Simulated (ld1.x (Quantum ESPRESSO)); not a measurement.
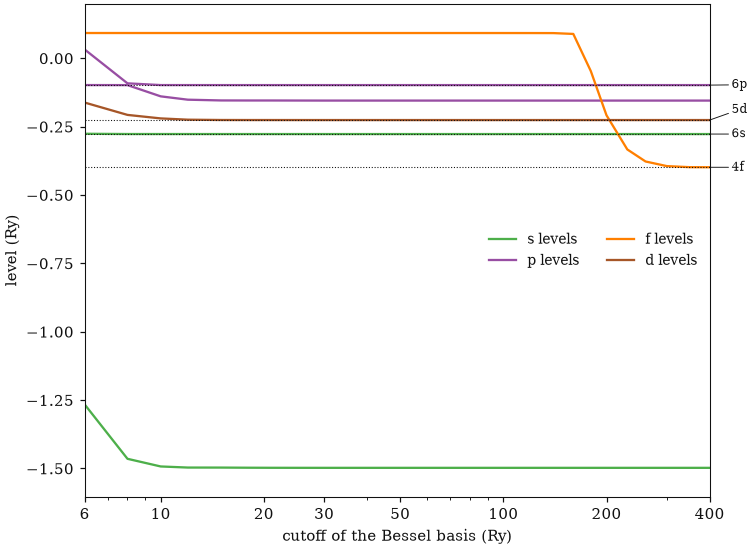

The pseudo-atom Hamiltonian at the reference potential is diagonalised in spherical Bessel functions (20 bohr box) up to the cutoff. Curves: the lowest levels of each channel that holds a bound state. Dotted lines: the all-electron valence levels.

- Ghost states: below the valence levels: s at -20.4 eV, p at -2.10 eV. A ghost is a state of the pseudo-atom that lies below a valence level of its channel, or is bound in a channel without one, and matches no all-electron valence level; bound levels above the valence ones can be real empty states. In Ry: s -1.50, p -0.15.
- All-electron valence levels: 6s: -0.28 Ry; 6p: -0.10 Ry; 4f: -0.40 Ry; 5d: -0.23 Ry.
- Onset of the ghost: the lowest s curve lies clearly below the lowest valence level of its channel already at the lowest cutoff, 6 Ry, and ends at -1.50 Ry.

## Pseudopotential generation: Ce (part 1 of 2)

Cerium (Ce, Z = 58), core [Xe], reference valence 4f1 5d1 6s2 6p0, valence charge 4. Computed at this level: TM potential, PBEsol, scalar-relativistic, made with ld1.x (Quantum ESPRESSO) 7.5.

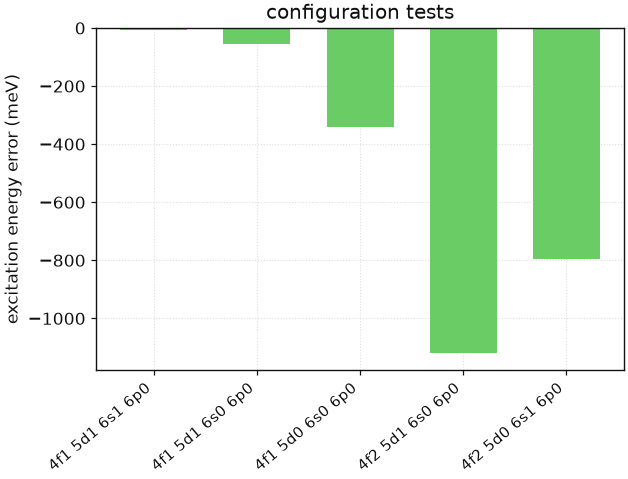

Errors, all-electron minus pseudo, of the energies of valence configurations relative to the unpolarised reference 4f1 5d1 6s2 6p0. Not all tests gave a result: 2 of 7 tests not solved.

- Worst configuration: 4f2 5d1 6s0 6p0 (charge +1): the error is -1121 meV on an all-electron energy of +6.09 eV relative to the reference, or 18 %. The potential isn't sound: its ghost test gives ghost states below the valence levels: s at -20.4 eV, p at -2.10 eV.

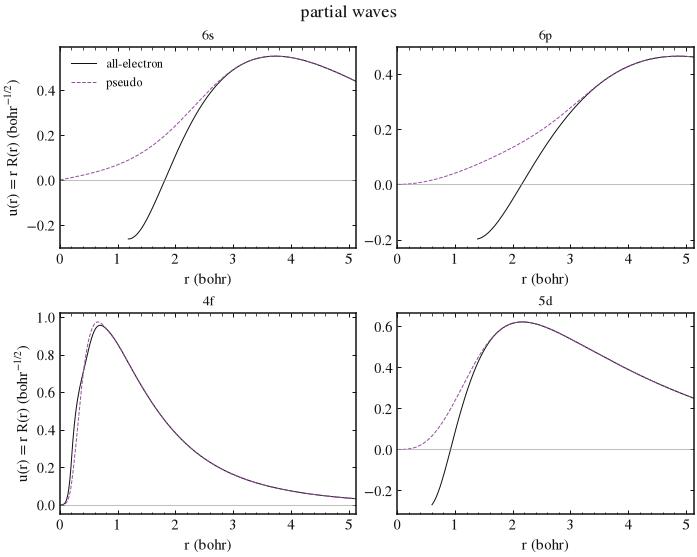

All-electron valence functions (solid) with their pseudo partners (dashed). The innermost oscillations of some all-electron curves aren't drawn. Reference configuration 4f1 5d1 6s2 6p0.

- Matching radii: 6s at 3.50 bohr; 6p at 3.95 bohr; 4f at 0.90 bohr; 5d at 2.45 bohr. The curves merge smoothly, so the plot gives these only roughly.
- Nodes of the pseudo-waves: 6s has no node; 6p has no node; 4f has no node; 5d has no node.
- Cutoffs needed: 300 Ry (loose) and over 300 Ry (tight), as the cutoffs, on a coarse ladder, from which the occupation-weighted sum of valence levels, in a spherical-Bessel basis at the reference potential, stays within 10 and 1 mRy of its value at 400 Ry.

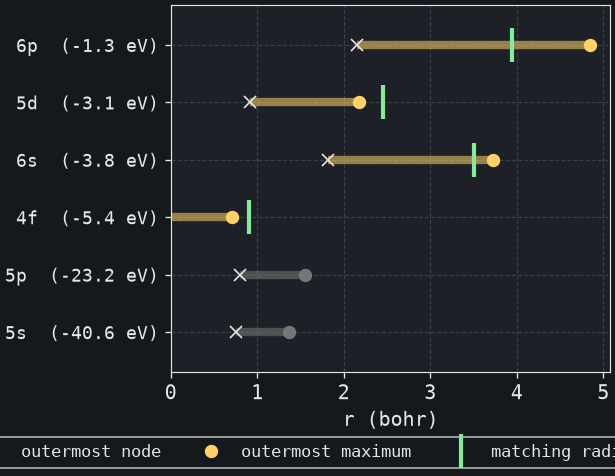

Outer shells of the all-electron reference atom: each bar runs from the outermost node (or the nucleus) to the outermost maximum of u(r); the tick is the radius chosen for the pseudo-wave. Shells without a tick have no pseudo-wave of their own. Levels, nodes and maxima are from ld1.x, scalar-relativistic.

- Radii against the shells: 4f: 0.90 bohr, outside the maximum; 6s: 3.50 bohr, between node and maximum; 5d: 2.45 bohr, outside the maximum; 6p: 3.95 bohr, between node and maximum.

Input and output of the run follow.

The input:
```
 &input
   title='Ce', zed=58., rel=1, dft='PBESOL', iswitch=3,
   config='[Xe] 4f1 5d1 6s2 6p0',
   nld=4, rlderiv=4.30, eminld=-2.0, emaxld=5.0, deld=0.02
 /
 &inputp
   pseudotype=2, tm=.true., lloc=2,
   nlcc=.true.,
   file_pseudopw='Ce.UPF', file_wfcaegen='ae.wfc', file_wfcncgen='nc.wfc', file_beta='beta', file_chi='chi'
 /
4
6S  1  0   2.00   0.00  3.50  3.50  0.0
6P  2  1   0.00   0.00  3.95  3.95  0.0
4F  4  3   1.00   0.00  0.90  0.90  0.0
5D  3  2   1.00   0.00  2.45  2.45  0.0
 &test
   configts(1)='4f1 5d1 6s2 6p0'
 /
```

Input of the test run:
```
 &input
   title='Ce', zed=58., rel=1, dft='PBESOL', iswitch=2,
   config='[Xe] 4f1 5d1 6s2 6p0'
 /
 &test
   file_pseudo='Ce.UPF', nconf=8,
   configts(1)='4f1 5d1 6s2 6p0',
   configts(2)='4f1 5d1 6s1 6p0',
   configts(3)='4f1 5d1 6s0 6p0',
   configts(4)='4f1 5d0 6s0 6p0',
   configts(5)='4f2 5d1 6s0 6p0',
   configts(6)='4f2 5d0 6s1 6p0',
   configts(7)='4f2 5d0 6s2 6p0',
   configts(8)='4f0 5d2 6s1 6p0'
 /
```

Launched with:
```bash
ld1.x < Ce.in > Ce.out
```

Log:
```
     Program LD1 v.7.5
     --------------------------- All-electron run ----------------------------

     Ce
     scalar relativistic calculation

     atomic number is 58.00
     dft =PBESOL   lsd =0 sic =0 latt =0  beta=0.20 tr2=1.0E-14
     Exchange-correlation= PBESOL
                           (   1   4  10   8   0   0   0)
     mesh =1255 r(mesh) = 100.94310 a.u. xmin = -7.00 dx = 0.01250
     1 Ry =  13.60569312 eV, c = 137.03599908

     n l     nl                  e(Ry)          e(Ha)          e(eV)
     1 0     1S 1( 2.00)     -2958.5321     -1479.2660    -40252.8793
     2 0     2S 1( 2.00)      -473.7268      -236.8634     -6445.3818
     2 1     2P 1( 6.00)      -424.3235      -212.1617     -5773.2149
     3 0     3S 1( 2.00)      -101.9939       -50.9970     -1387.6982
     3 1     3P 1( 6.00)       -86.2843       -43.1422     -1173.9581
     4 0     4S 1( 2.00)       -20.6234       -10.3117      -280.5954
     4 1     4P 1( 6.00)       -15.4944        -7.7472      -210.8116
     3 2     3D 1(10.00)       -63.9573       -31.9787      -870.1839
     5 0     5S 1( 2.00)        -2.9850        -1.4925       -40.6124
     5 1     5P 1( 6.00)        -1.7070        -0.8535       -23.2247
     4 2     4D 1(10.00)        -8.1141        -4.0570      -110.3976
     4 3     4F 1( 1.00)        -0.3986        -0.1993        -5.4230
     5 2     5D 1( 1.00)        -0.2259        -0.1129        -3.0729
     6 0     6S 1( 2.00)        -0.2771        -0.1385        -3.7700
     6 1     6P 1( 0.00)        -0.0981        -0.0490        -1.3343

     final scf error:  4.6E-15 reached in  33 iterations

     Etot =  -17714.199227 Ry,   -8857.099613 Ha, -241013.958599 eV

     Ekin =   18774.876863 Ry,    9387.438431 Ha,  255445.213020 eV
     Encl =  -42917.060085 Ry,  -21458.530043 Ha, -583916.349258 eV
     Eh   =    6839.617506 Ry,    3419.808753 Ha,   93057.736867 eV
     Exc  =    -411.633511 Ry,    -205.816755 Ha,   -5600.559228 eV

     normalization and overlap integrals

     s(1S/1S) =  1.000000  <r> =   0.0246  <r2> =    0.0008  r(max) =   0.0158
     s(2S/2S) =  1.000000  <r> =   0.1052  <r2> =    0.0131  r(max) =   0.0887
     s(2P/2P) =  1.000000  <r> =   0.0924  <r2> =    0.0104  r(max) =   0.0717
     s(3S/3S) =  1.000000  <r> =   0.2788  <r2> =    0.0888  r(max) =   0.2534
     s(3P/3P) =  1.000000  <r> =   0.2768  <r2> =    0.0888  r(max) =   0.2502
     s(4S/4S) =  1.000000  <r> =   0.6375  <r2> =    0.4584  r(max) =   0.5928
     s(4P/4P) =  1.000000  <r> =   0.6750  <r2> =    0.5180  r(max) =   0.6154
     s(3D/3D) =  1.000000  <r> =   0.2537  <r2> =    0.0758  r(max) =   0.2049
     s(5S/5S) =  1.000000  <r> =   1.5165  <r2> =    2.5839  r(max) =   1.3697
     s(5P/5P) =  1.000000  <r> =   1.7596  <r2> =    3.5105  r(max) =   1.5520
     s(4D/4D) =  1.000000  <r> =   0.7445  <r2> =    0.6428  r(max) =   0.6551
     s(4F/4F) =  1.000000  <r> =   1.1046  <r2> =    1.6254  r(max) =   0.7061
     s(5D/5D) =  1.000000  <r> =   2.9501  <r2> =   10.5232  r(max) =   2.1751
     s(6S/6S) =  1.000000  <r> =   4.3238  <r2> =   21.1457  r(max) =   3.7231
     s(6P/6P) =  1.000000  <r> =   5.8520  <r2> =   39.2808  r(max) =   4.8407

     ------------------------ End of All-electron run ------------------------

     --------------------- Generating NC pseudopotential ---------------------

      Generating local pot.: lloc=2, matching radius rcloc =   2.4500

      Computing core charge for nlcc:

       r > 2.62 : true rho core
       r < 2.62 : rho core = a sin(br)/r    a=   1.23  b=   1.04

      Integrated core pseudo-charge :   3.89

      Wfc   6S  rcut= 3.542  Using Troullier-Martins method

      Wfc   6P  rcut= 3.914  Using Troullier-Martins method

      Wfc   4F  rcut= 0.895  Using Troullier-Martins method

     ------------------- End of pseudopotential generation -------------------

     --------------------------- All-electron run ----------------------------

     Ce
     scalar relativistic calculation

     atomic number is 58.00
     dft =PBESOL   lsd =0 sic =0 latt =0  beta=0.20 tr2=1.0E-14
     Exchange-correlation= PBESOL
                           (   1   4  10   8   0   0   0)
     mesh =1255 r(mesh) = 100.94310 a.u. xmin = -7.00 dx = 0.01250
     1 Ry =  13.60569312 eV, c = 137.03599908

     n l     nl                  e(Ry)          e(Ha)          e(eV)
     1 0     1S 1( 2.00)     -2958.5321     -1479.2660    -40252.8793
     2 0     2S 1( 2.00)      -473.7268      -236.8634     -6445.3818
     2 1     2P 1( 6.00)      -424.3235      -212.1617     -5773.2149
     3 0     3S 1( 2.00)      -101.9939       -50.9970     -1387.6982
     3 1     3P 1( 6.00)       -86.2843       -43.1422     -1173.9581
     4 0     4S 1( 2.00)       -20.6234       -10.3117      -280.5954
     4 1     4P 1( 6.00)       -15.4944        -7.7472      -210.8116
     3 2     3D 1(10.00)       -63.9573       -31.9787      -870.1839
     5 0     5S 1( 2.00)        -2.9850        -1.4925       -40.6124
     5 1     5P 1( 6.00)        -1.7070        -0.8535       -23.2247
     4 2     4D 1(10.00)        -8.1141        -4.0570      -110.3976
     4 3     4F 1( 1.00)        -0.3986        -0.1993        -5.4230
     5 2     5D 1( 1.00)        -0.2259        -0.1129        -3.0729
     6 0     6S 1( 2.00)        -0.2771        -0.1385        -3.7700
     6 1     6P 1( 0.00)        -0.0981        -0.0490        -1.3343

     final scf error:  4.6E-15 reached in  33 iterations

     Etot =  -17714.199227 Ry,   -8857.099613 Ha, -241013.958599 eV

     Ekin =   18774.876863 Ry,    9387.438431 Ha,  255445.213020 eV
     Encl =  -42917.060085 Ry,  -21458.530043 Ha, -583916.349258 eV
     Eh   =    6839.617506 Ry,    3419.808753 Ha,   93057.736867 eV
     Exc  =    -411.633511 Ry,    -205.816755 Ha,   -5600.559228 eV

     normalization and overlap integrals

     s(1S/1S) =  1.000000  <r> =   0.0246  <r2> =    0.0008  r(max) =   0.0158
     s(2S/2S) =  1.000000  <r> =   0.1052  <r2> =    0.0131  r(max) =   0.0887
     s(2P/2P) =  1.000000  <r> =   0.0924  <r2> =    0.0104  r(max) =   0.0717
     s(3S/3S) =  1.000000  <r> =   0.2788  <r2> =    0.0888  r(max) =   0.2534
     s(3P/3P) =  1.000000  <r> =   0.2768  <r2> =    0.0888  r(max) =   0.2502
     s(4S/4S) =  1.000000  <r> =   0.6375  <r2> =    0.4584  r(max) =   0.5928
     s(4P/4P) =  1.000000  <r> =   0.6750  <r2> =    0.5180  r(max) =   0.6154
     s(3D/3D) =  1.000000  <r> =   0.2537  <r2> =    0.0758  r(max) =   0.2049
     s(5S/5S) =  1.000000  <r> =   1.5165  <r2> =    2.5839  r(max) =   1.3697
     s(5P/5P) =  1.000000  <r> =   1.7596  <r2> =    3.5105  r(max) =   1.5520
     s(4D/4D) =  1.000000  <r> =   0.7445  <r2> =    0.6428  r(max) =   0.6551
     s(4F/4F) =  1.000000  <r> =   1.1046  <r2> =    1.6254  r(max) =   0.7061
     s(5D/5D) =  1.000000  <r> =   2.9501  <r2> =   10.5232  r(max) =   2.1751
     s(6S/6S) =  1.000000  <r> =   4.3238  <r2> =   21.1457  r(max) =   3.7231
     s(6P/6P) =  1.000000  <r> =   5.8520  <r2> =   39.2808  r(max) =   4.8407

     ------------------------ End of All-electron run ------------------------

     Computing logarithmic derivative in   4.29876
     Computing logarithmic derivative in   4.29876
     Computing the partial wave expansion
     R is outside the sphere for l=    0 j= 0.00
     R is outside the sphere for l=    1 j= 0.00
       no projector for channel:   2
     R is outside the sphere for l=    3 j= 0.00

     ---------------------- Testing the pseudopotential ----------------------

     Ce
     scalar relativistic calculation

     atomic number is 58.00   valence charge is  4.00
     dft =PBESOL   lsd =0 sic =0 latt =0  beta=0.20 tr2=1.0E-14
     mesh =1255 r(mesh) = 100.94310 xmin = -7.00 dx = 0.01250

     n l     nl             e AE (Ry)        e PS (Ry)    De AE-PS (Ry)
     4 3     4F   1( 1.00)       -0.39859       -0.39824       -0.00034
     3 2     5D   1( 1.00)       -0.22586       -0.22585       -0.00000
     1 0     6S   1( 2.00)       -0.27709       -0.27709        0.00000
     2 1     6P   1( 0.00)       -0.09807       -0.09807       -0.00000

     eps = 7.0E-17  iter =  6

     Etot =  -17714.199227 Ry,   -8857.099613 Ha, -241013.958599 eV
     Etotps =    -7.981428 Ry,      -3.990714 Ha,    -108.592861 eV

     Ekin =      25.617029 Ry,      12.808514 Ha,     348.537432 eV
     Encl =     -14.593412 Ry,      -7.296706 Ha,    -198.553490 eV
     Ehrt =       4.753711 Ry,       2.376856 Ha,      64.677539 eV
     Ecxc =      -4.667194 Ry,      -2.333597 Ha,     -63.500411 eV
     (Ecc =      -2.344519 Ry,      -1.172259 Ha,     -31.898804 eV)
     Epseu=     -19.091562 Ry,      -9.545781 Ha,    -259.753930 eV

     ---------------------- End of pseudopotential test ----------------------
```

Output of the test run (extracts):
```
     ---------------------- Testing the pseudopotential ----------------------

     Ce
     scalar relativistic calculation

     atomic number is 58.00   valence charge is  4.00
     dft =PBESOL   lsd =0 sic =0 latt =0  beta=0.20 tr2=1.0E-14
     mesh =1255 r(mesh) = 100.94310 xmin = -7.00 dx = 0.01250

     n l     nl             e AE (Ry)        e PS (Ry)    De AE-PS (Ry)
     4 3     4F   1( 1.00)       -0.39859       -0.39824       -0.00034
     3 2     5D   1( 1.00)       -0.22586       -0.22585       -0.00000
     1 0     6S   1( 2.00)       -0.27709       -0.27709        0.00000
     2 1     6P   1( 0.00)       -0.09807       -0.09807       -0.00000

     eps = 6.6E-15  iter =  6

     Etot =  -17714.199227 Ry,   -8857.099613 Ha, -241013.958600 eV
     Etotps =    -7.981429 Ry,      -3.990714 Ha,    -108.592868 eV

     Ekin =      25.617028 Ry,      12.808514 Ha,     348.537424 eV
     Encl =     -14.593413 Ry,      -7.296706 Ha,    -198.553494 eV
     Ehrt =       4.753712 Ry,       2.376856 Ha,      64.677541 eV
     Ecxc =      -4.667194 Ry,      -2.333597 Ha,     -63.500412 eV
     (Ecc =      -2.344519 Ry,      -1.172259 Ha,     -31.898804 eV)
     Epseu=     -19.091561 Ry,      -9.545781 Ha,    -259.753926 eV

     ---------------------- End of pseudopotential test ----------------------

     ---------------------- Testing the pseudopotential ----------------------

     Ce
     scalar relativistic calculation

     atomic number is 58.00   valence charge is  4.00
     dft =PBESOL   lsd =0 sic =0 latt =0  beta=0.20 tr2=1.0E-14
     mesh =1255 r(mesh) = 100.94310 xmin = -7.00 dx = 0.01250

     n l     nl             e AE (Ry)        e PS (Ry)    De AE-PS (Ry)
     4 3     4F   1( 1.00)       -0.83377       -0.82958       -0.00419
     3 2     5D   1( 1.00)       -0.63096       -0.63194        0.00099
     1 0     6S   1( 1.00)       -0.62599       -0.62717        0.00118
     2 1     6P   1( 0.00)       -0.39981       -0.51528        0.11547  !

     eps = 3.4E-15  iter =  9

     Etot =  -17713.750676 Ry,   -8856.875338 Ha, -241007.855756 eV
     Etotps =    -7.532381 Ry,      -3.766191 Ha,    -102.483264 eV
     dEtot_ae =       0.448551 Ry
     dEtot_ps =       0.449048 Ry,   Delta E=      -0.000497 Ry

     Ekin =      25.714360 Ry,      12.857180 Ha,     349.861697 eV
     Encl =     -12.881042 Ry,      -6.440521 Ha,    -175.255505 eV
     Ehrt =       3.309057 Ry,       1.654528 Ha,      45.022010 eV
     Ecxc =      -4.379906 Ry,      -2.189953 Ha,     -59.591656 eV
     (Ecc =      -2.344519 Ry,      -1.172259 Ha,     -31.898804 eV)
     Epseu=     -19.294850 Ry,      -9.647425 Ha,    -262.519810 eV

     ---------------------- End of pseudopotential test ----------------------

     ---------------------- Testing the pseudopotential ----------------------

     Ce
     scalar relativistic calculation

     atomic number is 58.00   valence charge is  4.00
     dft =PBESOL   lsd =0 sic =0 latt =0  beta=0.20 tr2=1.0E-14
     mesh =1255 r(mesh) = 100.94310 xmin = -7.00 dx = 0.01250

     n l     nl             e AE (Ry)        e PS (Ry)    De AE-PS (Ry)
     4 3     4F   1( 1.00)       -1.33911       -1.33538       -0.00373
     3 2     5D   1( 1.00)       -1.08906       -1.09593        0.00687  !
     1 0     6S   1( 0.00)       -1.00138       -1.01470        0.01332  !
     2 1     6P   1( 0.00)       -0.72863       -0.72863        0.00000

     eps = 4.2E-17  iter =  7

     Etot =  -17712.939444 Ry,   -8856.469722 Ha, -240996.818376 eV
     Etotps =    -6.717563 Ry,      -3.358781 Ha,     -91.397100 eV
     dEtot_ae =       1.259783 Ry
     dEtot_ps =       1.263866 Ry,   Delta E=      -0.004082 Ry

     Ekin =      25.804562 Ry,      12.902281 Ha,     351.088946 eV
     Encl =     -10.850978 Ry,      -5.425489 Ha,    -147.635075 eV
     Ehrt =       2.086617 Ry,       1.043308 Ha,      28.389867 eV
     Ecxc =      -4.073970 Ry,      -2.036985 Ha,     -55.429191 eV
     (Ecc =      -2.344519 Ry,      -1.172259 Ha,     -31.898804 eV)
     Epseu=     -19.683793 Ry,      -9.841897 Ha,    -267.811647 eV

     ---------------------- End of pseudopotential test ----------------------

     ---------------------- Testing the pseudopotential ----------------------

     Ce
     scalar relativistic calculation

     atomic number is 58.00   valence charge is  4.00
     dft =PBESOL   lsd =0 sic =0 latt =0  beta=0.20 tr2=1.0E-14
     mesh =1255 r(mesh) = 100.94310 xmin = -7.00 dx = 0.01250

     n l     nl             e AE (Ry)        e PS (Ry)    De AE-PS (Ry)
     4 3     4F   1( 1.00)       -2.10925       -2.17807        0.06882  !
     3 2     5D   1( 0.00)       -1.73585       -1.77331        0.03746  !
     1 0     6S   1( 0.00)       -1.50786       -1.80342        0.29556  !
     2 1     6P   1( 0.00)       -1.17120       -1.17120        0.00000

     eps = 9.0E-15  iter =  6

     Etot =  -17711.532899 Ry,   -8855.766449 Ha, -240977.681355 eV
     Etotps =    -5.289969 Ry,      -2.644984 Ha,     -71.973693 eV
     dEtot_ae =       2.666328 Ry
     dEtot_ps =       2.691460 Ry,   Delta E=      -0.025131 Ry

     Ekin =      24.571327 Ry,      12.285663 Ha,     334.309929 eV
     Encl =      -7.070367 Ry,      -3.535184 Ha,     -96.197245 eV
     Ehrt =       0.876821 Ry,       0.438411 Ha,      11.929763 eV
     Ecxc =      -3.431551 Ry,      -1.715776 Ha,     -46.688631 eV
     (Ecc =      -2.344519 Ry,      -1.172259 Ha,     -31.898804 eV)
     Epseu=     -20.236199 Ry,     -10.118099 Ha,    -275.327509 eV

     ---------------------- End of pseudopotential test ----------------------
```

(Continued in part 2.) Outcome of the run: generated, with a ghost state.

Timing: the calculation behind this took 2.3 s on one thread (processor not recorded).
